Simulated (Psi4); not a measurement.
# C2H2N2 (SMILES N#CC=N): M06-2X/6-311+G(d,p)

Aim: the vertical singlet–triplet gap of C2H2N2 at M06-2X/6-311+G**, from 2 runs. 

The calculation is run with Psi4 1.11.

## (1) The system as given

The species is C2H2N2 (6 atoms), typed as a singlet with charge 0. As SMILES, `N#CC=N`. The shape is that of a GFN2-xTB optimisation.

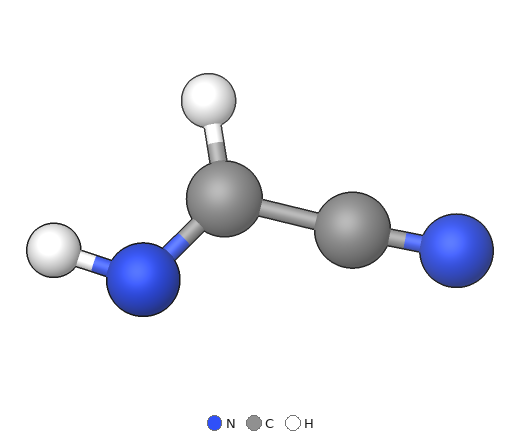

The structure, seen from a chosen angle (nitrogen blue, carbon grey, hydrogen white).

## (2) The energy at M06-2X/6-311+G(d,p)

Contents of calc.inp:

```
memory 1.6 GB

molecule geom {
  0 1
  N      0.688470    -1.947810     1.152190
  C      0.404610    -0.983360     0.605210
  C      0.113160     0.238110    -0.068720
  N     -1.021350     0.433600    -0.569790
  H      0.968350     0.930790    -0.083620
  H     -1.153240     1.328670    -1.035260
  units angstrom
  symmetry c1
}

set basis 6-311+G**
set puream true
set e_convergence 1e-09
set d_convergence 1e-08
set scf_type pk
set dft_radial_points 99
set dft_spherical_points 590

e, wfn = energy('m06-2x', return_wfn=True)
oeprop(wfn, 'MAYER_INDICES', 'LOWDIN_CHARGES', 'DIPOLE')
print_variables()
```

The run is started by

```bash
$ psi4 calc.inp calc.out -n 1
```

calc.out:

```text
Psi4 1.11 release

   => Loading Basis Set <=

    Name: 6-311+G**
    Role: ORBITAL
    Keyword: BASIS

         ---------------------------------------------------------
                                   SCF
                              RKS Reference
                        1 Threads,   1525 MiB Core
         ---------------------------------------------------------

  ==> Geometry <==

    Molecular point group: c1
    Full point group: C1

    Geometry (in Angstrom), charge = 0, multiplicity = 1:

[... 140 lines left out ...]
   @RKS iter   1:  -186.67491308787066   -6.74117e-01   6.17220e-03 ADIIS/DIIS
[... 4 lines left out ...]
   @RKS iter   6:  -186.84193550636434   -1.70670e-04   2.35930e-05 DIIS
[... 4 lines left out ...]
   @RKS iter  11:  -186.84193842077883   -8.72831e-11   1.81784e-08 DIIS
[... 37 lines left out ...]
    Nuclear Repulsion Energy =             90.9777598600188071
[... 4 lines left out ...]
    VV10 Nonlocal Energy =                  0.0000000000000000
[... 34 lines left out ...]
 Dipole X            :          0.4871778           -0.2196096            0.2675682
[... 67 lines left out ...]
  "SCF TOTAL ENERGY"            =>    -186.841938420784
[... 5 lines left out ...]
  Array Variable Map:
  ----------------------------------------------------------------------------
  "CURRENT DIPOLE"              =>       0.267568208464 ... -0.626042637440 1 by 3
  "DIPOLE"                      =>       0.267568208464 ... -0.626042637440 1 by 3
  "SCF DIPOLE"                  =>       0.267568208464 ... -0.626042637440 1 by 3
  "SCF TOTAL ENERGIES"          =>    -186.000796287424 ... -186.841938420784 1 by 13

    Psi4 run time: 0:00:22.87
```

Run time: 24 s. Hardware: 1 thread of Intel Xeon 6975P-C (Granite Rapids), shared host; peak memory 0.76 GiB.

## (3) The triplet

Contents of c2h2n2.json:

```json
{
  "schema_name": "qcschema_input",
  "schema_version": 1,
  "molecule": {
    "schema_name": "qcschema_molecule",
    "schema_version": 2,
    "symbols": ["N", "C", "C", "N", "H", "H"],
    "geometry": [1.30101975, -3.68082744, 2.17732354, 0.76460209, -1.85828108, 1.14368115, 0.21384141, 0.44996269, -0.12986198, -1.93007178, 0.81938525, -1.07674705, 1.82991629, 1.75893818, -0.1580189, -2.17930776, 2.51082241, -1.95635787],
    "molecular_charge": 0,
    "molecular_multiplicity": 3,
    "fix_symmetry": "c1"
  },
  "driver": "energy",
  "model": {
    "method": "m06-2x",
    "basis": "6-311+G**"
  },
  "keywords": {
    "reference": "uks",
    "puream": true,
    "e_convergence": 1e-09,
    "d_convergence": 1e-08,
    "scf_type": "pk",
    "dft_radial_points": 99,
    "dft_spherical_points": 590,
    "maxiter": 200,
    "scf_properties": ["DIPOLE", "MULLIKEN_CHARGES", "WIBERG_LOWDIN_INDICES"]
  }
}
```

The run is started by

```bash
$ psi4 --qcschema c2h2n2.json -n 1 --memory 1600MB
```

stdout:

```text
Psi4 1.11 release

   => Loading Basis Set <=

    Name: 6-311+G**
    Role: ORBITAL
    Keyword: BASIS

         ---------------------------------------------------------
                                   SCF
                              UKS Reference
                        1 Threads,   1525 MiB Core
         ---------------------------------------------------------

  ==> Geometry <==

    Molecular point group: c1
    Full point group: C1

    Geometry (in Bohr), charge = 0, multiplicity = 3:

[... 140 lines left out ...]
   @UKS iter   1:  -186.50459286311724   -5.03797e-01   6.15131e-03 DIIS/ADIIS
[... 5 lines left out ...]
   @UKS iter   7:  -186.69713691840494   -1.29430e-04   3.25391e-05 DIIS
[... 5 lines left out ...]
   @UKS iter  13:  -186.69715954242190   -2.61355e-09   1.12048e-07 DIIS
[... 5 lines left out ...]
   @UKS iter  19:  -186.69715954312647   -2.67164e-11   5.41751e-09 DIIS
[... 13 lines left out ...]
   @S   Observed:                1.000000000E+00
[... 51 lines left out ...]
    DFT Exchange-Correlation Energy =     -12.1800719535079338
[... 28 lines left out ...]
 Dipole Z            :          0.4321874           -1.5165124           -1.0843250
[... 61 lines left out ...]
                 1                   2                   3                   4                   5

    1     0.00000000000000     1.61693191983955     0.10573876007424     0.04877679713981     0.01021854687590
    2     1.61693191983955     0.00000000000000     0.53765180521385     0.09049567114233     0.03341913208619
    3     0.10573876007424     0.53765180521385     0.00000000000000     1.04998596263918     0.37156219744116
    4     0.04877679713981     0.09049567114233     1.04998596263918     0.00000000000000     0.08634155082006
    5     0.01021854687590     0.03341913208619     0.37156219744116     0.08634155082006     0.00000000000000
    6     0.00288199670934     0.00881955122026     0.05701791708422     0.45942846810681     0.00230024419475

                 6

    1     0.00288199670934
    2     0.00881955122026
    3     0.05701791708422
    4     0.45942846810681
    5     0.00230024419475
    6     0.00000000000000

  Atomic Valences:

 #  #
 Irrep: 1
      1:    3.517158975827382
      2:    4.683745835310926
      3:    4.254922189299500
      4:    3.180886824334283
      5:    1.066934149707761
      6:    1.128198464855623

	total time  =         52 seconds =       0.87 minutes

    Psi4 run time: 0:00:51.33
```

The result, in JSON:

```text
{
 "driver": "energy",
 "model": {
  "method": "m06-2x",
  "basis": "6-311+G**"
 },
 "success": true,
 "return_result": -186.69715954312647,
 "properties": {
  "calcinfo_nbasis": 100,
  "calcinfo_nmo": 100,
  "calcinfo_nalpha": 15,
  "calcinfo_nbeta": 13,
  "calcinfo_natom": 6,
  "nuclear_repulsion_energy": 90.97775988067356,
  "return_energy": -186.69715954312647,
  "scf_one_electron_energy": -431.21002807823913,
  "scf_two_electron_energy": 165.71518060794705,
  "scf_xc_energy": -12.180071953507934,
  "scf_dipole_moment": [-0.5230342473128742, 1.9263267246703464, -1.0843249597826856],
  "scf_total_energy": -186.69715954312647,
  "scf_iterations": 19
 }
}
```

It took 53 s on 1 thread of Intel Xeon 6975P-C (Granite Rapids), shared host; peak memory 0.77 GiB.

## (4) What came out

At M06-2X/6-311+G**:

| quantity | value |
| --- | --- |
| singlet: total energy | -186.84194 Eh |
| singlet: dipole moment | 4.32 D |
| singlet: HOMO energy | -10.42 eV |
| singlet: LUMO energy | -1.33 eV |
| singlet: HOMO–LUMO gap | 9.08 eV |
| triplet: total energy | -186.69716 Eh |
| triplet: dipole moment | 5.77 D |
| triplet: HOMO energy (highest over α and β) | -6.16 eV |
| triplet: LUMO energy (lowest over α and β) | -4.65 eV |
| triplet: ⟨S²⟩ | 2.012 |
| vertical energy of the triplet above the singlet | 3.940 eV |

In words: At this shape the triplet lies 3.94 eV (380 kJ/mol) above the singlet. Mulliken charges (triplet) run from -0.34 on N1 to +0.29 on H6; in a basis this large or diffuse they mean little.
